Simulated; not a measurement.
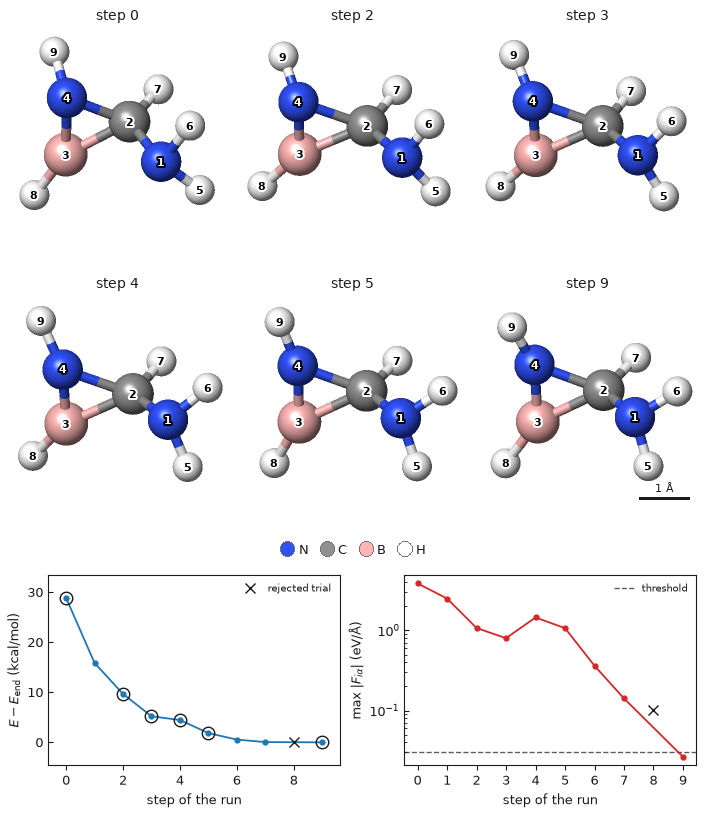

Frames of a relaxation of CH₅BN₂ (coarse preliminary run), marked on the history of the run. A ball-and-stick model, seen at a tilt.

The start comes from a force field.

The calculation used RKS PBE-D4/def2-SVP. (force threshold 0.03 eV/Å; at most 200 steps)

> What happens along the run?

The atom that moves furthest after the best rigid fit is H9 (0.70 Å). By element the largest moves are H 0.70 Å, N 0.46 Å, B 0.17 Å, C 0.12 Å. Near-neighbour distances that change, for instance: B3–N4 1.536 → 1.356 Å, N1–H6 1.121 → 1.026 Å, N4–H9 1.114 → 1.020 Å, C2–B3 1.530 → 1.580 Å. Among the angles between lasting bonds that change: B3–N4–H9 105.5° → 156.6°, C2–N4–H9 106.7° → 135.3°, N1–C2–B3 111.3° → 121.5°. Among other motions, torsion angles change about N1–C2 by about 40°. The energy falls by 28.9 kcal/mol in 8 accepted moves (9 points after the start). Largest force component: 3.9 eV/Å at the start, 0.026 eV/Å at the end. The line search rejected the trial step at point 8 of the run, counted from 0. The run took 11 s on 2 threads of Arm Neoverse V2, with other jobs on the host. From step 0 to 2: H8 moves most (0.23 Å), energy −19.2 kcal/mol. From step 2 to 3: H6 moves most (0.20 Å), energy −4.46 kcal/mol. From step 3 to 4: H9 moves most (0.19 Å), energy −0.75 kcal/mol. From step 4 to 5: H atoms move most (0.20 Å), energy −2.61 kcal/mol. From step 5 to 9: H9 moves most (0.13 Å), energy −1.85 kcal/mol.
